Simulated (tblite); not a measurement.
## Saddle-point search of C₆H₁₀Sn

System: C₆H₁₀Sn.
Method: GFN2-xTB saddle search (eigenvector following) and harmonic vibrations, gas phase (tblite 0.8.0).

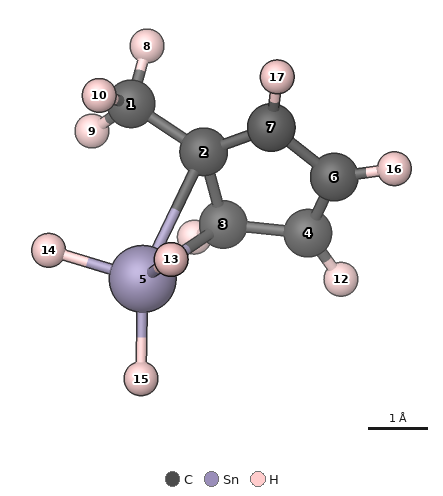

Figure 1. The starting structure (ball-and-stick view, seen at a tilt; atoms are numbered from 1 in the order of the input). Sticks mark near contacts.

**Input file**
```
{"job": {"xc": "GFN2-xTB", "basis": "xTB", "kind": "saddle"}, "charge": 0, "multiplicity": 1}
C     -0.734840     1.453012     1.116450
C      0.137626     0.578670     0.275072
C     -0.198743     0.071733    -1.076079
C      1.069914    -0.265674    -1.696195
Sn    -1.317980    -1.515560     0.179835
C      2.040187    -0.129206    -0.752866
C      1.479766     0.384528     0.445794
H     -0.245078     2.414746     1.262764
H     -1.690710     1.631880     0.627256
H     -0.917178     1.025146     2.103990
H     -0.970281     0.555817    -1.660098
H      1.172913    -0.630481    -2.699691
H     -0.343808    -2.312886     1.285026
H     -2.635777    -0.847535     0.988985
H     -1.979271    -2.720944    -0.832061
H      3.088829    -0.322529    -0.896076
H      2.044431     0.629284     1.327894
```

The first line tells a small driver script what to run in tblite; the rest is the geometry in Å.

Run on 1 CPU thread, shared host.

Launched with:
```bash
OMP_NUM_THREADS=1 python <driver script> task.json out
```

**What the program printed**
```
step      E/eV     max force
  0    -543.22022   0.9858
  1    -543.28860   0.6277
  2    -543.29917   0.4259
  3    -543.26599   0.2788
  4    -543.22508   0.2235
  5    -543.18800   0.2485
  6    -543.19557   0.1486
  7    -543.21407   0.1224
  8    -543.22738   0.0867
  9    -543.23820   0.0723
 10    -543.24890   0.0653
 11    -543.25864   0.0438
 12    -543.26703   0.0484
 13    -543.27379   0.0485
 14    -543.27769   0.0489
 15    -543.27876   0.0291
 16    -543.27893   0.0010
lowest wavenumbers (cm-1): -242.6 137.2 144.9 164.8 177.4 286.9
```

**Trajectory as extended XYZ (Å, eV, eV/Å), 12 frames, from step=0 to step=16**
```
17
Properties=species:S:1:pos:R:3:forces:R:3 step=0 energy=-543.22022
C    -0.7348    1.4530    1.1165    0.0030   0.0070  -0.0090
C     0.1376    0.5787    0.2751    0.5620   0.8090   0.0380
C    -0.1987    0.0717   -1.0761   -0.0010  -0.0010   0.0000
C     1.0699   -0.2657   -1.6962   -0.7040  -0.3680   0.5520
Sn   -1.3180   -1.5156    0.1798    0.1410  -0.4440  -0.6010
C     2.0402   -0.1292   -0.7529    0.0050  -0.0070   0.0050
C     1.4798    0.3845    0.4458   -0.0040  -0.0040   0.0070
H    -0.2451    2.4147    1.2628    0.0020   0.0040   0.0000
H    -1.6907    1.6319    0.6273   -0.0090  -0.0120   0.0190
H    -0.9172    1.0251    2.1040   -0.0010   0.0120  -0.0170
H    -0.9703    0.5558   -1.6601   -0.0060   0.0120   0.0040
H     1.1729   -0.6305   -2.6997    0.0040  -0.0110  -0.0200
H    -0.3438   -2.3129    1.2850   -0.0010  -0.0290   0.0050
H    -2.6358   -0.8475    0.9890    0.0180  -0.0030   0.0030
H    -1.9793   -2.7209   -0.8321   -0.0070   0.0190   0.0050
H     3.0888   -0.3225   -0.8961    0.0120  -0.0020  -0.0030
H     2.0444    0.6293    1.3279   -0.0130   0.0190   0.0100
17
Properties=species:S:1:pos:R:3:forces:R:3 step=1 energy=-543.28860
C    -0.7362    1.4912    1.1036   -0.0060   0.0580   0.0350
C     0.1428    0.6129    0.2805    0.3780   0.5000   0.0340
C    -0.2102    0.0954   -1.0633   -0.0160  -0.0250   0.0580
C     1.0482   -0.2695   -1.6790   -0.3950  -0.2710   0.3030
Sn   -1.2830   -1.5424    0.1576    0.0490  -0.2670  -0.3950
C     2.0235   -0.1543   -0.7386   -0.0040  -0.0170   0.0060
C     1.4723    0.3651    0.4641   -0.0100   0.0560   0.0150
H    -0.2709    2.4750    1.1872   -0.0520  -0.0380   0.0300
H    -1.7095    1.6154    0.6282    0.0420  -0.0070   0.0560
H    -0.8804    1.1027    2.1137    0.0070   0.0320  -0.0430
H    -0.9843    0.5701   -1.6527    0.0210   0.0270   0.0350
H     1.1572   -0.5857   -2.7006   -0.0360  -0.0800   0.0670
H    -0.3288   -2.3664    1.2683    0.0330   0.0200  -0.0840
H    -2.5827   -0.8871    1.0153    0.0150  -0.0260  -0.0400
H    -1.9585   -2.7215   -0.8630   -0.0270  -0.0200  -0.0370
H     3.0686   -0.3665   -0.8821   -0.0050  -0.0230  -0.0010
H     2.0322    0.5657    1.3609    0.0060   0.0820  -0.0420
17
Properties=species:S:1:pos:R:3:forces:R:3 step=2 energy=-543.29917
C    -0.7384    1.5239    1.0907   -0.0160   0.1160   0.0980
C     0.1387    0.6321    0.2838    0.2850   0.3110   0.0590
C    -0.2176    0.1219   -1.0621   -0.0220  -0.0490   0.0990
C     1.0324   -0.2655   -1.6692   -0.1880  -0.2100   0.1720
Sn   -1.2527   -1.5574    0.1472   -0.0120  -0.1540  -0.2710
C     2.0062   -0.1788   -0.7217   -0.0150  -0.0220  -0.0110
C     1.4583    0.3398    0.4822   -0.0330   0.1040   0.0210
H    -0.2954    2.5262    1.1049   -0.1210  -0.1450   0.0510
H    -1.7313    1.5966    0.6395    0.1190   0.0030   0.1040
H    -0.8375    1.1817    2.1254    0.0110   0.0730  -0.1390
H    -0.9966    0.5877   -1.6525    0.0410   0.0350   0.0530
H     1.1492   -0.5487   -2.7009   -0.0540  -0.1240   0.1120
H    -0.2941   -2.4095    1.2392    0.0480   0.0500  -0.1340
H    -2.5410   -0.9282    1.0515    0.0190  -0.0390  -0.0680
H    -1.9378   -2.7122   -0.8905   -0.0440  -0.0410  -0.0590
H     3.0477   -0.4130   -0.8601   -0.0240  -0.0300  -0.0010
H     2.0097    0.5034    1.3925    0.0080   0.1210  -0.0850
17
Properties=species:S:1:pos:R:3:forces:R:3 step=4 energy=-543.22508
C    -0.7518    1.5755    1.0531    0.0600   0.0890   0.1010
C     0.1042    0.6297    0.2847    0.0420   0.1440   0.0670
C    -0.2270    0.1836   -1.0922    0.0620  -0.0490   0.1430
C     1.0078   -0.2336   -1.6734    0.0090  -0.1250   0.1560
Sn   -1.1873   -1.5614    0.1708   -0.0720  -0.0580  -0.0850
C     1.9628   -0.2265   -0.6895   -0.0340  -0.0200  -0.0510
C     1.4079    0.2668    0.5136    0.0370   0.1380  -0.0120
H    -0.2779    2.5631    1.0211   -0.1300  -0.1220   0.0680
H    -1.7360    1.6564    0.5907    0.0360  -0.0060   0.0780
H    -0.8706    1.2869    2.1012    0.0470   0.0350  -0.1370
H    -1.0216    0.6333   -1.6712    0.0560   0.0320   0.0570
H     1.1511   -0.4638   -2.7152   -0.0580  -0.1760   0.1250
H    -0.1444   -2.4502    1.1690    0.0060   0.0720  -0.1850
H    -2.4517   -1.0200    1.1873    0.0310  -0.0490  -0.1060
H    -1.8896   -2.6886   -0.8933   -0.0740  -0.0500  -0.0790
H     2.9945   -0.5110   -0.8085   -0.0400  -0.0220  -0.0110
H     1.9295    0.3597    1.4518    0.0230   0.1660  -0.1280
17
Properties=species:S:1:pos:R:3:forces:R:3 step=5 energy=-543.18800
C    -0.7576    1.5908    1.0359   -0.0260   0.0930   0.1490
C     0.0812    0.6236    0.2780   -0.0490   0.0380   0.0010
C    -0.2177    0.2200   -1.1202    0.0940  -0.0010   0.1070
C     1.0098   -0.2152   -1.6759   -0.0170  -0.0760   0.1660
Sn   -1.1670   -1.5477    0.1927   -0.0840  -0.0840  -0.0080
C     1.9483   -0.2440   -0.6685    0.0060  -0.0130  -0.0120
C     1.3815    0.2386    0.5254    0.1070   0.1160  -0.0330
H    -0.3095    2.5875    0.9294   -0.1640  -0.1750   0.0650
H    -1.7735    1.6229    0.6286    0.1750   0.0210   0.1160
H    -0.8043    1.3478    2.1031    0.0110   0.0680  -0.2050
H    -1.0200    0.6559   -1.6986    0.0740   0.0200   0.0660
H     1.1726   -0.4395   -2.7143   -0.0500  -0.1840   0.0580
H    -0.0904   -2.4792    1.1251   -0.0200   0.0720  -0.1900
H    -2.4233   -1.0676    1.2636    0.0320  -0.0430  -0.1120
H    -1.8849   -2.6409   -0.9082   -0.0680  -0.0270  -0.0600
H     2.9736   -0.5589   -0.7727   -0.0630   0.0020  -0.0090
H     1.8813    0.3061    1.4766    0.0430   0.1730  -0.0990
17
Properties=species:S:1:pos:R:3:forces:R:3 step=7 energy=-543.21407
C    -0.7653    1.5867    1.0208   -0.0140   0.0210   0.0300
C     0.0414    0.5840    0.2654   -0.0620   0.0060  -0.0500
C    -0.1802    0.2588   -1.1655    0.0300   0.0510   0.0310
C     1.0198   -0.2162   -1.6700   -0.0030  -0.0410  -0.0300
Sn   -1.1651   -1.5273    0.2733   -0.0080  -0.0920   0.0320
C     1.9575   -0.2310   -0.6366    0.0180  -0.0140   0.0100
C     1.3802    0.2562    0.5240    0.0560   0.0060   0.0450
H    -0.3274    2.5769    0.8773   -0.0420  -0.0410   0.0070
H    -1.7949    1.6135    0.6609    0.0490   0.0070   0.0310
H    -0.7691    1.3692    2.0896    0.0040   0.0210  -0.0610
H    -1.0122    0.6363   -1.7375    0.0310  -0.0180   0.0200
H     1.1949   -0.5225   -2.6868   -0.0140  -0.0170   0.0630
H    -0.0655   -2.5972    1.0140   -0.0420   0.0530  -0.1020
H    -2.4271   -1.1640    1.3864    0.0210  -0.0260  -0.0150
H    -1.9362   -2.4543   -0.9534    0.0000   0.0430   0.0350
H     2.9782   -0.5577   -0.7347   -0.0110   0.0060   0.0030
H     1.8709    0.3886    1.4727   -0.0120   0.0350  -0.0490
17
Properties=species:S:1:pos:R:3:forces:R:3 step=8 energy=-543.22738
C    -0.7691    1.5944    1.0141   -0.0140   0.0110   0.0130
C     0.0320    0.5842    0.2618    0.0020   0.0080   0.0280
C    -0.1738    0.2606   -1.1683    0.0540  -0.0250  -0.0310
C     1.0235   -0.2319   -1.6587   -0.0250   0.0170   0.0370
Sn   -1.1676   -1.5261    0.2777    0.0240  -0.0360   0.0300
C     1.9574   -0.2380   -0.6184   -0.0160   0.0030   0.0030
C     1.3742    0.2612    0.5319    0.0120   0.0000   0.0080
H    -0.3417    2.5853    0.8504   -0.0250  -0.0250  -0.0010
H    -1.8048    1.6104    0.6737    0.0260   0.0050   0.0140
H    -0.7521    1.3905    2.0847   -0.0010   0.0160  -0.0410
H    -1.0045    0.6257   -1.7478    0.0030  -0.0010   0.0010
H     1.2024   -0.5501   -2.6693    0.0020  -0.0190   0.0070
H    -0.0346   -2.6151    0.9206   -0.0300   0.0360  -0.0730
H    -2.3995   -1.2087    1.4359    0.0230  -0.0180   0.0050
H    -1.9813   -2.3935   -0.9569   -0.0170   0.0220   0.0140
H     2.9787   -0.5637   -0.7102   -0.0050  -0.0040   0.0090
H     1.8607    0.4148    1.4787   -0.0130   0.0100  -0.0210
17
Properties=species:S:1:pos:R:3:forces:R:3 step=10 energy=-543.24890
C    -0.7838    1.6064    0.9950   -0.0010   0.0070   0.0000
C     0.0205    0.5868    0.2591   -0.0010  -0.0040  -0.0180
C    -0.1631    0.2555   -1.1723    0.0240  -0.0030   0.0080
C     1.0360   -0.2510   -1.6388   -0.0140   0.0170   0.0280
Sn   -1.1633   -1.5213    0.2765    0.0040  -0.0330   0.0340
C     1.9564   -0.2503   -0.5855   -0.0030  -0.0020   0.0090
C     1.3602    0.2630    0.5503   -0.0050   0.0020  -0.0090
H    -0.3718    2.5977    0.8021   -0.0080  -0.0050  -0.0070
H    -1.8240    1.6032    0.6710    0.0000   0.0000  -0.0040
H    -0.7491    1.4281    2.0687   -0.0040   0.0080  -0.0100
H    -0.9864    0.6146   -1.7653    0.0020   0.0020  -0.0060
H     1.2272   -0.5814   -2.6426    0.0100  -0.0120  -0.0160
H     0.0281   -2.6357    0.7319   -0.0280   0.0260  -0.0530
H    -2.3002   -1.2754    1.5499    0.0410  -0.0200  -0.0030
H    -2.0989   -2.2919   -0.9380   -0.0100   0.0230   0.0240
H     2.9773   -0.5816   -0.6608   -0.0050  -0.0030   0.0100
H     1.8351    0.4333    1.4990   -0.0010  -0.0010   0.0120
17
Properties=species:S:1:pos:R:3:forces:R:3 step=11 energy=-543.25864
C    -0.7908    1.6139    0.9858   -0.0060   0.0120   0.0030
C     0.0173    0.5908    0.2594    0.0010   0.0020  -0.0070
C    -0.1593    0.2517   -1.1703    0.0100   0.0010  -0.0010
C     1.0426   -0.2597   -1.6272   -0.0050   0.0040   0.0090
Sn   -1.1619   -1.5210    0.2688    0.0020  -0.0200   0.0160
C     1.9552   -0.2581   -0.5682   -0.0010  -0.0020   0.0080
C     1.3529    0.2632    0.5616   -0.0030  -0.0010  -0.0010
H    -0.3988    2.6074    0.7616   -0.0120  -0.0180   0.0010
H    -1.8371    1.5871    0.6815    0.0120   0.0040   0.0000
H    -0.7331    1.4608    2.0626   -0.0090   0.0070  -0.0220
H    -0.9746    0.6157   -1.7714    0.0050  -0.0010  -0.0030
H     1.2397   -0.5936   -2.6293    0.0050  -0.0060   0.0000
H     0.0500   -2.6406    0.6345   -0.0130   0.0150  -0.0390
H    -2.2418   -1.3104    1.5952    0.0320  -0.0150   0.0040
H    -2.1576   -2.2486   -0.9232   -0.0130   0.0190   0.0190
H     2.9751   -0.5941   -0.6343   -0.0030  -0.0030   0.0090
H     1.8221    0.4356    1.5129   -0.0040   0.0010   0.0050
17
Properties=species:S:1:pos:R:3:forces:R:3 step=13 energy=-543.27379
C    -0.8098    1.6252    0.9652    0.0050  -0.0270  -0.0150
C     0.0142    0.6037    0.2554    0.0000   0.0000  -0.0110
C    -0.1525    0.2417   -1.1689    0.0090   0.0100  -0.0050
C     1.0549   -0.2802   -1.6077   -0.0110   0.0080   0.0010
Sn   -1.1547   -1.5190    0.2568   -0.0150  -0.0340   0.0250
C     1.9534   -0.2721   -0.5396    0.0020  -0.0020   0.0110
C     1.3407    0.2689    0.5782   -0.0010  -0.0040  -0.0010
H    -0.4118    2.6171    0.7551    0.0160   0.0410  -0.0130
H    -1.8467    1.6013    0.6344   -0.0260  -0.0050  -0.0160
H    -0.7815    1.4698    2.0413    0.0010  -0.0070   0.0300
H    -0.9528    0.6129   -1.7858    0.0060  -0.0020   0.0000
H     1.2614   -0.6246   -2.6044    0.0030  -0.0020   0.0050
H     0.0955   -2.6412    0.4430   -0.0290   0.0200  -0.0230
H    -2.0970   -1.3742    1.6993    0.0370  -0.0140  -0.0280
H    -2.2861   -2.1649   -0.8668    0.0100   0.0190   0.0320
H     2.9716   -0.6162   -0.5875   -0.0030   0.0000   0.0060
H     1.8012    0.4518    1.5319   -0.0030   0.0000   0.0010
17
Properties=species:S:1:pos:R:3:forces:R:3 step=14 energy=-543.27769
C    -0.8201    1.6307    0.9550   -0.0090   0.0010   0.0020
C     0.0152    0.6131    0.2537    0.0020   0.0030  -0.0090
C    -0.1497    0.2355   -1.1663    0.0060   0.0130  -0.0060
C     1.0610   -0.2913   -1.5969   -0.0100   0.0100  -0.0010
Sn   -1.1506   -1.5190    0.2476   -0.0230  -0.0370   0.0210
C     1.9526   -0.2790   -0.5256    0.0030  -0.0020   0.0090
C     1.3357    0.2738    0.5865   -0.0020  -0.0040  -0.0030
H    -0.4173    2.6253    0.7578   -0.0070  -0.0090   0.0010
H    -1.8515    1.6083    0.6028    0.0180   0.0010   0.0070
H    -0.8127    1.4691    2.0321   -0.0010   0.0030  -0.0200
H    -0.9409    0.6128   -1.7914    0.0070  -0.0030   0.0020
H     1.2708   -0.6430   -2.5904    0.0010   0.0000   0.0040
H     0.1092   -2.6413    0.3445   -0.0320   0.0160  -0.0060
H    -2.0129   -1.4058    1.7433    0.0300  -0.0110  -0.0370
H    -2.3516   -2.1240   -0.8291    0.0230   0.0160   0.0330
H     2.9697   -0.6280   -0.5640   -0.0040   0.0020   0.0040
H     1.7930    0.4627    1.5406   -0.0020   0.0000   0.0000
17
Properties=species:S:1:pos:R:3:forces:R:3 step=16 energy=-543.27893
C    -0.8264    1.6318    0.9495    0.0000   0.0000   0.0000
C     0.0184    0.6195    0.2529    0.0000   0.0000   0.0000
C    -0.1466    0.2301   -1.1638    0.0000   0.0000   0.0000
C     1.0687   -0.2951   -1.5903    0.0000   0.0000   0.0000
Sn   -1.1515   -1.5210    0.2368    0.0000  -0.0010   0.0000
C     1.9556   -0.2789   -0.5176    0.0000   0.0000   0.0000
C     1.3344    0.2790    0.5918    0.0000   0.0000   0.0000
H    -0.4332    2.6291    0.7482    0.0000   0.0000   0.0000
H    -1.8568    1.5987    0.5971    0.0000   0.0000   0.0000
H    -0.8181    1.4750    2.0267    0.0000   0.0000   0.0000
H    -0.9307    0.6124   -1.7947    0.0000   0.0000   0.0000
H     1.2808   -0.6515   -2.5814    0.0000   0.0000   0.0000
H     0.0917   -2.6567    0.2908    0.0000   0.0000   0.0000
H    -1.9544   -1.4207    1.7565    0.0000   0.0000   0.0000
H    -2.3940   -2.0950   -0.7993    0.0000   0.0000   0.0000
H     2.9728   -0.6278   -0.5496    0.0000   0.0000   0.0000
H     1.7894    0.4713    1.5463    0.0000   0.0000   0.0000
```

**Summary**

```csv
quantity,value
outcome,converged
total energy,−543.2789 eV
point group,C1
wall time,4.4 s
peak memory,0.2 GiB
```

Hardware: one thread of Arm Neoverse V2. The machine was shared with other jobs.
